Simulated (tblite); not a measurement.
**Geometry relaxation of C2H7FGe (part 1 of 2)**

- system: C2H7FGe, SMILES [CH3][GeH]([CH3])[F]
- method: GFN2-xTB geometry optimisation, gas phase (tblite 0.8.0)

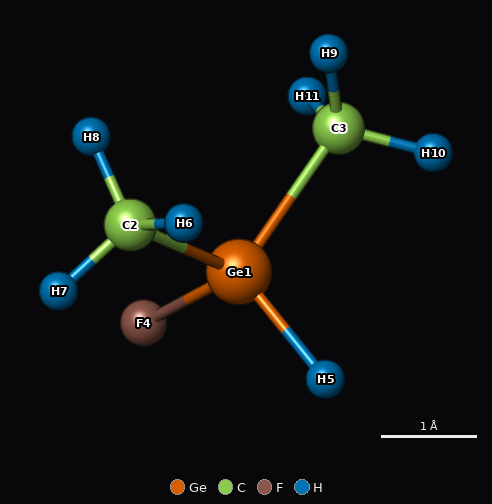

Fig. 1: The input geometry (ball-and-stick view, seen at a tilt; atoms are numbered from 1 in the order of the input). Sticks mark near contacts. Bond lengths as drawn: C–Ge 1.92 to 1.93 Å, C–H 1.03 to 1.05 Å, F–Ge 1.78 Å and Ge–H 1.50 Å.

### Key numbers

```tsv
quantity	value
outcome	converged
total energy	−395.7734 eV
hardware	1 CPU thread, shared host
wall time	0.92 s
peak memory	0.18 GiB
```

### Input file
```
{"job": {"kind": "relax", "xc": "GFN2-xTB", "basis": "xTB"}, "charge": 0, "multiplicity": 1}
Ge     0.301583    -1.284331     0.694786
C      0.948489    -0.172789     2.139408
C      0.157080    -0.242864    -0.909239
F     -1.302877    -1.929900     1.119762
H      1.237513    -2.438934     0.467140
H      1.962840    -0.050074     2.028874
H      0.738043    -0.636118     3.034709
H      0.461912     0.740523     2.103570
H      0.600816     0.703772    -0.776977
H      0.629765    -0.719826    -1.691477
H     -0.860624    -0.102702    -1.148893
```

The first line tells a small driver script what to run in tblite; the rest is the geometry in Å.

Launch command:
```bash
OMP_NUM_THREADS=1 python <driver script> task.json out
```

### Output
```
step      E/eV     max force
  0    -395.31446    2.284
  1    -395.54464    0.808
  2    -395.59564    0.585
  3    -395.62651    0.500
  4    -395.64941    0.413
  5    -395.67396    0.372
  6    -395.69197    0.312
  7    -395.70456    0.302
  8    -395.71402    0.265
  9    -395.72016    0.185
 10    -395.72349    0.157
 11    -395.72599    0.141
 12    -395.72868    0.235
 13    -395.73192    0.281
 14    -395.73486    0.210
 15    -395.73675    0.105
 16    -395.73794    0.128
 17    -395.73913    0.153
 18    -395.74082    0.169
 19    -395.74270    0.145
 20    -395.74417    0.098
 21    -395.74510    0.095
 22    -395.74586    0.107
 23    -395.74674    0.120
 24    -395.74761    0.092
 25    -395.74820    0.069
 26    -395.74854    0.054
 27    -395.74882    0.063
 28    -395.74913    0.086
 29    -395.74944    0.084
 30    -395.74969    0.057
 31    -395.74984    0.034
 32    -395.74997    0.039
 33    -395.75017    0.059
 34    -395.75048    0.085
 35    -395.75088    0.087
 36    -395.75125    0.055
 37    -395.75150    0.043
 38    -395.75166    0.045
 39    -395.75181    0.051
 40    -395.75191    0.036
 41    -395.75196    0.016
 42    -395.75197    0.009
 43    -395.75199    0.012
 44    -395.75200    0.014
 45    -395.75202    0.012
 46    -395.75203    0.008
 47    -395.75204    0.012
 48    -395.75207    0.019
 49    -395.75212    0.027
 50    -395.75220    0.033
 51    -395.75228    0.024
 52    -395.75231    0.014
 53    -395.75233    0.014
 54    -395.75235    0.014
 55    -395.75239    0.027
 56    -395.75247    0.039
 57    -395.75260    0.042
 58    -395.75273    0.027
 59    -395.75284    0.026
 60    -395.75294    0.030
 61    -395.75309    0.045
 62    -395.75334    0.058
 63    -395.75363    0.049
 64    -395.75389    0.050
 65    -395.75407    0.043
 66    -395.75385    0.137
 67    -395.75442    0.047
 68    -395.75460    0.038
 69    -395.75497    0.046
 70    -395.75504    0.011
 71    -395.75507    0.012
 72    -395.75511    0.024
 73    -395.75514    0.023
 74    -395.75527    0.014
 75    -395.75533    0.016
 76    -395.75540    0.027
 77    -395.75542    0.044
 78    -395.75553    0.041
 79    -395.75569    0.046
 80    -395.75573    0.087
 81    -395.75605    0.032
 82    -395.75623    0.024
 83    -395.74735    0.365
 84    -395.75634    0.021
 85    -395.75643    0.020
 86    -395.75166    0.309
 87    -395.75664    0.027
 88    -395.75681    0.033
 89    -395.75207    0.344
 90    -395.75707    0.036
 91    -395.75730    0.040
 92    -395.75222    0.376
 93    -395.75763    0.039
 94    -395.75790    0.040
 95    -395.75237    0.406
 96    -395.75832    0.037
 97    -395.75865    0.036
 98    -395.75280    0.432
 99    -395.75920    0.034
100    -395.75961    0.042
101    -395.75370    0.450
102    -395.76038    0.043
103    -395.76092    0.051
104    -395.75543    0.456
105    -395.76201    0.048
106    -395.76273    0.056
107    -395.75867    0.436
108    -395.76428    0.050
109    -395.76517    0.059
110    -395.76227    0.407
111    -395.76711    0.049
112    -395.76807    0.055
113    -395.76739    0.306
114    -395.77002    0.043
115    -395.77069    0.045
116    -395.77133    0.112
117    -395.77178    0.043
118    -395.77203    0.035
119    -395.77255    0.037
120    -395.77280    0.034
121    -395.77298    0.027
122    -395.77308    0.025
123    -395.77317    0.025
124    -395.77324    0.019
125    -395.77330    0.017
126    -395.77334    0.013
127    -395.77337    0.009
128    -395.77339    0.008
129    -395.77340    0.007
```

### Trajectory as extended XYZ (Å, eV, eV/Å), 27 frames, from step=0 to step=129
```
11
Properties=species:S:1:pos:R:3:forces:R:3 step=0 energy=-395.31446
Ge    0.3016   -1.2843    0.6948    0.2090  -0.5010   0.1660
C     0.9485   -0.1728    2.1394   -1.0010  -0.9320  -0.9740
C     0.1571   -0.2429   -0.9092   -0.6670   0.1560   0.8000
F    -1.3029   -1.9299    1.1198    0.3000   0.0310  -0.0830
H     1.2375   -2.4389    0.4671   -0.1640  -0.4520   0.0890
H     1.9628   -0.0501    2.0289    2.2320   0.3530  -0.1680
H     0.7380   -0.6361    3.0347   -0.3120  -0.8470   2.0980
H     0.4619    0.7405    2.1036   -0.8460   1.8220   0.0280
H     0.6008    0.7038   -0.7770    0.4940   1.0970   0.1890
H     0.6298   -0.7198   -1.6915    0.8970  -0.9510  -1.7280
H    -0.8606   -0.1027   -1.1489   -1.1420   0.2240  -0.4150
11
Properties=species:S:1:pos:R:3:forces:R:3 step=5 energy=-395.67396
Ge    0.3288   -1.3122    0.6848    0.2040   0.3110  -0.0090
C     0.9390   -0.1737    2.1784   -0.0360  -0.1000  -0.0940
C     0.1340   -0.2261   -0.9554   -0.0050  -0.0880   0.1110
F    -1.2677   -1.9370    1.1103    0.0900  -0.0630  -0.0370
H     1.2151   -2.5255    0.4810   -0.1870  -0.1780   0.0700
H     2.0131   -0.0323    2.0401   -0.1800   0.0630   0.2290
H     0.7400   -0.6482    3.1387    0.1030   0.2260  -0.0710
H     0.4397    0.7980    2.1185    0.1190  -0.2320   0.1660
H     0.6099    0.7414   -0.7734   -0.1570  -0.1850  -0.1980
H     0.6436   -0.7369   -1.7712   -0.1810   0.2300  -0.0740
H    -0.9209   -0.0807   -1.1902    0.2310   0.0170  -0.0930
11
Properties=species:S:1:pos:R:3:forces:R:3 step=10 energy=-395.72349
Ge    0.3675   -1.3005    0.6766   -0.0390  -0.0370  -0.0070
C     0.9416   -0.1822    2.1926    0.0970   0.0900   0.0840
C     0.1300   -0.2352   -0.9698    0.0360   0.0620  -0.1010
F    -1.2241   -1.9463    1.0956    0.0190   0.0210  -0.0150
H     1.1594   -2.5853    0.5036   -0.0690   0.0240   0.0250
H     2.0091   -0.0097    2.0928    0.0680   0.0380   0.0580
H     0.7569   -0.6188    3.1688   -0.0430  -0.1110  -0.0550
H     0.4444    0.7842    2.1555   -0.0590  -0.0140  -0.0240
H     0.5894    0.7362   -0.8119    0.0250   0.0570  -0.0400
H     0.6141   -0.7022   -1.8214    0.0070  -0.0360  -0.0290
H    -0.9137   -0.0734   -1.2208   -0.0430  -0.0930   0.1040
11
Properties=species:S:1:pos:R:3:forces:R:3 step=15 energy=-395.73675
Ge    0.3811   -1.2859    0.6726    0.0990   0.0240  -0.0240
C     0.9628   -0.1730    2.2037   -0.0610  -0.0620  -0.0460
C     0.1398   -0.2286   -0.9885   -0.0140  -0.0330   0.0460
F    -1.2094   -1.9392    1.0865   -0.0230   0.1020   0.0040
H     1.1169   -2.5986    0.5199    0.0480  -0.0190  -0.0120
H     2.0313    0.0161    2.1372   -0.0560   0.0300   0.0170
H     0.7494   -0.6466    3.1564    0.0020  -0.0470  -0.0020
H     0.4299    0.7741    2.1652    0.0410   0.0250   0.0310
H     0.5876    0.7519   -0.8477   -0.0280  -0.0030  -0.0470
H     0.6043   -0.6999   -1.8493   -0.0020  -0.0250   0.0210
H    -0.9191   -0.1037   -1.1944   -0.0060   0.0060   0.0110
11
Properties=species:S:1:pos:R:3:forces:R:3 step=20 energy=-395.74417
Ge    0.4121   -1.2781    0.6628   -0.0720  -0.0030   0.0290
C     0.9607   -0.1787    2.2054    0.0490   0.0410   0.0560
C     0.1420   -0.2317   -0.9923   -0.0040   0.0060  -0.0440
F    -1.2028   -1.8859    1.0811    0.0480   0.0740  -0.0130
H     1.1165   -2.6099    0.5228    0.0460   0.0120  -0.0160
H     2.0237    0.0387    2.1674    0.0410  -0.0520  -0.0030
H     0.7424   -0.6842    3.1416   -0.0140   0.0290  -0.0040
H     0.4320    0.7721    2.1822   -0.0710  -0.0580   0.0330
H     0.5760    0.7593   -0.8852   -0.0040  -0.0230   0.0090
H     0.5962   -0.7115   -1.8536   -0.0350  -0.0120  -0.0210
H    -0.9244   -0.1234   -1.1706    0.0160  -0.0150  -0.0270
11
Properties=species:S:1:pos:R:3:forces:R:3 step=25 energy=-395.74820
Ge    0.4249   -1.2688    0.6616    0.0320  -0.0030  -0.0250
C     0.9677   -0.1789    2.2150   -0.0150  -0.0300   0.0030
C     0.1418   -0.2367   -1.0018   -0.0040  -0.0090  -0.0140
F    -1.1953   -1.8360    1.0775   -0.0430  -0.0130   0.0220
H     1.1279   -2.6086    0.5201   -0.0110   0.0680   0.0000
H     2.0310    0.0389    2.1861   -0.0190   0.0150   0.0220
H     0.7369   -0.6984    3.1393    0.0290  -0.0160   0.0400
H     0.4145    0.7575    2.2032    0.0230   0.0040   0.0010
H     0.5691    0.7574   -0.9054    0.0160  -0.0090  -0.0120
H     0.5826   -0.7224   -1.8660    0.0080  -0.0060  -0.0190
H    -0.9266   -0.1373   -1.1681   -0.0180  -0.0010  -0.0160
11
Properties=species:S:1:pos:R:3:forces:R:3 step=30 energy=-395.74969
Ge    0.4278   -1.2615    0.6584   -0.0380   0.0320   0.0270
C     0.9681   -0.1848    2.2234    0.0000   0.0080   0.0010
C     0.1400   -0.2402   -1.0121    0.0010  -0.0020   0.0110
F    -1.1985   -1.8204    1.0808    0.0110  -0.0120  -0.0010
H     1.1318   -2.5939    0.5183    0.0130  -0.0200  -0.0080
H     2.0293    0.0424    2.1997    0.0060  -0.0010  -0.0060
H     0.7436   -0.7076    3.1486    0.0000  -0.0140  -0.0150
H     0.4135    0.7506    2.2133    0.0000   0.0050   0.0250
H     0.5705    0.7529   -0.9184   -0.0050   0.0010  -0.0290
H     0.5785   -0.7281   -1.8770    0.0000  -0.0100   0.0110
H    -0.9301   -0.1427   -1.1733    0.0120   0.0110  -0.0160
11
Properties=species:S:1:pos:R:3:forces:R:3 step=35 energy=-395.75088
Ge    0.4200   -1.2486    0.6633    0.0510  -0.0500  -0.0480
C     0.9686   -0.1848    2.2321    0.0040   0.0130   0.0100
C     0.1387   -0.2426   -1.0175   -0.0070   0.0230  -0.0310
F    -1.2018   -1.8143    1.0856    0.0010  -0.0120   0.0020
H     1.1392   -2.5797    0.5129   -0.0370   0.0440   0.0120
H     2.0296    0.0444    2.2066   -0.0050  -0.0100  -0.0120
H     0.7496   -0.7252    3.1486    0.0010   0.0110   0.0000
H     0.4130    0.7499    2.2380   -0.0050   0.0020   0.0350
H     0.5706    0.7513   -0.9450    0.0130   0.0100   0.0110
H     0.5762   -0.7425   -1.8766    0.0030  -0.0300   0.0240
H    -0.9293   -0.1412   -1.1863   -0.0170   0.0000  -0.0040
11
Properties=species:S:1:pos:R:3:forces:R:3 step=40 energy=-395.75191
Ge    0.4191   -1.2384    0.6606   -0.0070   0.0330   0.0140
C     0.9688   -0.1839    2.2398   -0.0090  -0.0080  -0.0080
C     0.1359   -0.2407   -1.0274    0.0010  -0.0090   0.0140
F    -1.1995   -1.8149    1.0884    0.0110   0.0020  -0.0100
H     1.1365   -2.5651    0.5117    0.0010  -0.0080   0.0020
H     2.0296    0.0451    2.2107   -0.0030   0.0030  -0.0090
H     0.7561   -0.7369    3.1502    0.0050  -0.0090   0.0000
H     0.4117    0.7494    2.2681   -0.0020   0.0000  -0.0030
H     0.5737    0.7515   -0.9664    0.0030  -0.0080   0.0020
H     0.5745   -0.7606   -1.8738   -0.0020   0.0000  -0.0030
H    -0.9318   -0.1389   -1.2001    0.0010   0.0030   0.0020
11
Properties=species:S:1:pos:R:3:forces:R:3 step=45 energy=-395.75202
Ge    0.4188   -1.2345    0.6616   -0.0030  -0.0110  -0.0050
C     0.9679   -0.1839    2.2409    0.0020   0.0030   0.0010
C     0.1357   -0.2416   -1.0274    0.0010   0.0030  -0.0050
F    -1.1983   -1.8135    1.0867   -0.0050   0.0000  -0.0040
H     1.1363   -2.5616    0.5122    0.0020  -0.0010   0.0040
H     2.0285    0.0457    2.2089   -0.0010   0.0040  -0.0020
H     0.7581   -0.7411    3.1496    0.0050   0.0030   0.0000
H     0.4107    0.7492    2.2724   -0.0040  -0.0030   0.0050
H     0.5750    0.7500   -0.9693    0.0040   0.0010   0.0010
H     0.5736   -0.7637   -1.8730   -0.0030  -0.0020  -0.0010
H    -0.9317   -0.1383   -1.2009    0.0010   0.0020   0.0050
11
Properties=species:S:1:pos:R:3:forces:R:3 step=50 energy=-395.75220
Ge    0.4176   -1.2357    0.6613   -0.0030   0.0300   0.0130
C     0.9667   -0.1826    2.2421   -0.0090  -0.0180  -0.0230
C     0.1373   -0.2419   -1.0286    0.0040  -0.0040   0.0180
F    -1.2016   -1.8145    1.0762   -0.0100  -0.0020   0.0070
H     1.1356   -2.5618    0.5201    0.0110  -0.0170  -0.0040
H     2.0256    0.0533    2.2006   -0.0020   0.0100   0.0040
H     0.7692   -0.7440    3.1510    0.0040   0.0040  -0.0040
H     0.4034    0.7467    2.2811    0.0000  -0.0090  -0.0010
H     0.5831    0.7467   -0.9699    0.0030   0.0000  -0.0090
H     0.5680   -0.7667   -1.8759    0.0020   0.0000  -0.0020
H    -0.9304   -0.1328   -1.1963    0.0000   0.0070   0.0000
11
Properties=species:S:1:pos:R:3:forces:R:3 step=55 energy=-395.75239
Ge    0.4156   -1.2334    0.6627   -0.0010  -0.0230  -0.0130
C     0.9652   -0.1837    2.2418    0.0060   0.0100   0.0140
C     0.1389   -0.2426   -1.0282   -0.0020   0.0060  -0.0110
F    -1.2067   -1.8122    1.0711    0.0110   0.0030   0.0090
H     1.1385   -2.5598    0.5244   -0.0090   0.0060  -0.0030
H     2.0216    0.0626    2.1949    0.0000   0.0030  -0.0020
H     0.7799   -0.7499    3.1500    0.0010  -0.0030   0.0040
H     0.3958    0.7410    2.2912   -0.0130  -0.0010  -0.0060
H     0.5913    0.7434   -0.9770    0.0060   0.0000   0.0040
H     0.5631   -0.7726   -1.8760   -0.0030  -0.0040   0.0060
H    -0.9286   -0.1262   -1.1933    0.0030   0.0050   0.0000
```

Hardware used: one thread of Arm Neoverse V2. The machine was shared with other jobs.
